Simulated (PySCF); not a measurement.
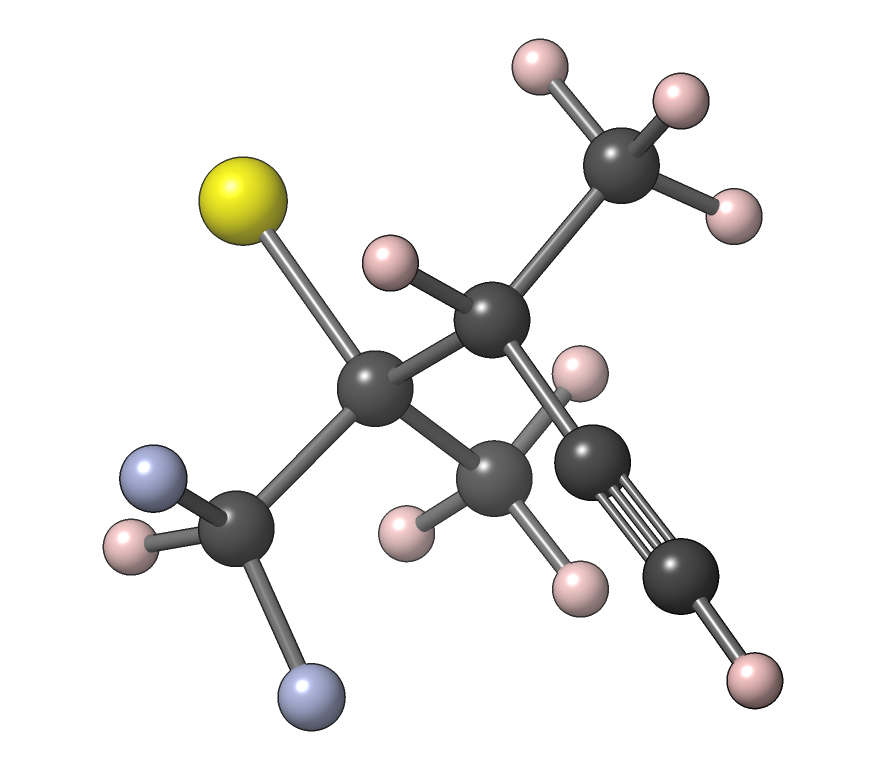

Ball-and-stick drawing of a structure. Colours: carbon dark grey, sulfur yellow, fluorine light blue, hydrogen pink.

The species has charge −1 and is a spin singlet. The computed structure is the end point of a PBE0-D3(BJ)/def2-SVP optimisation. No frequency run is at hand to confirm it as a minimum.

Question: What is the molecular formula?

Answer: C₇H₉F₂S⁻, 19 atoms: 7 carbon, 9 hydrogen, 2 fluorine and 1 sulfur.

Question: What is its SMILES?

Answer: C#C[C@@H](C)[C@](C)([S-])C(F)F

Question: Give the symmetry (Schoenflies symbol).

Answer: C1.

Question: Count the bonded pairs by element.

Answer: 9 C–H, 6 C–C, 2 C–F, 1 C–S.

Question: Name functional groups in it.

Answer: Among them: alkyne, C–F bond.

The parts below concern this one geometry. Atoms keep their numbers from picture to picture.

### Shape

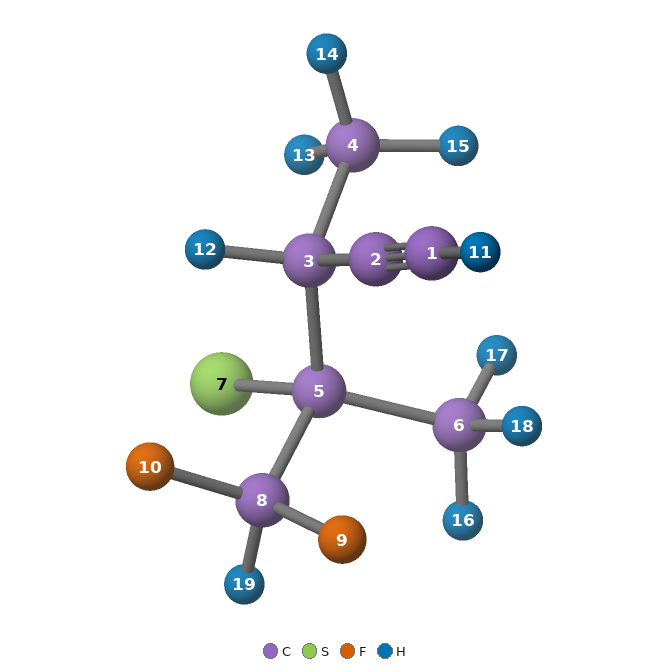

Atoms carry their numbers in the input. No frequency run is at hand to confirm it as a minimum.

List the bonds and their lengths. Leave out bonds to hydrogen.

```csv
bond,length (Å),order
C1–C2,1.215,triple
C2–C3,1.464,single
C3–C4,1.529,single
C3–C5,1.566,single
C5–C6,1.529,single
C5–S7,1.824,single
C5–C8,1.525,single
C8–F9,1.378,single
C8–F10,1.357,single
```

### Electronic properties

No frequency run is at hand to confirm it as a minimum. Method: PBE0/pcSseg-1 in acetone (IEF-PCM) (PySCF 2.14.0).

Question: Give the HOMO energy (Kohn–Sham orbital) at this level.

Answer: −5.00 eV.

### Quadrupole coupling

No frequency run is at hand to confirm it as a minimum. Electric field gradients from the ground-state density, PBE0/pcSseg-1 in acetone (IEF-PCM) (PySCF 2.14.0), non-relativistic apart from any core potentials.

Give the largest field-gradient component, the quadrupole coupling constant and the asymmetry for 33S at S7 (Q = −67.81 mb).

| atom | V_zz (a.u.) | e²qQ/h (MHz) | η |
| --- | --- | --- | --- |
| S7 | 2.822 | −45.0 | 0.03 |

### Charges

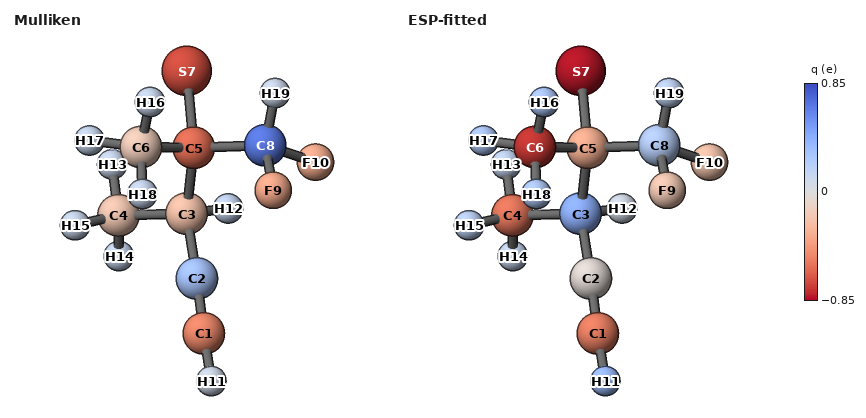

Atomic charges of one calculation by 2 schemes, on one colour scale. No frequency run is at hand to confirm it as a minimum. Level of theory: PBE0/pcSseg-1 in acetone (IEF-PCM) (PySCF 2.14.0).

Question: Which scheme gives the most polar picture (largest mean size of the charges)?

Answer: The ESP-fitted charges are the largest in size here.

Question: On which atom do the schemes disagree most?

Answer: On C3 (from −0.22 to 0.40 e).

List the charges (e), one line for each set of equivalent atoms.

```csv
atom,Mulliken,ESP-fitted
C1,−0.48,−0.51
C2,0.29,−0.04
C3,−0.22,0.40
C4,−0.19,−0.54
C5,−0.57,−0.32
C6,−0.15,−0.75
S7,−0.68,−0.81
C8,0.65,0.21
F9,−0.34,−0.17
F10,−0.32,−0.21
H11,0.07,0.33
H12,0.14,0.06
H13,0.11,0.14
H14,0.12,0.13
H15,0.11,0.18
H16,0.11,0.25
H17,0.11,0.25
H18,0.11,0.23
H19,0.10,0.16
```

Mulliken values depend strongly on the basis set and can even reverse the polarity of a bond.

Wall time of the runs with 19 atoms in the input: PBE0/pcSseg-1 NMR shielding, 2.1 min; PBE0-D3(BJ)/def2-SVP geometry optimisation, 5.9 min. They ran on one thread (processor not recorded). This isn't a like-for-like benchmark.
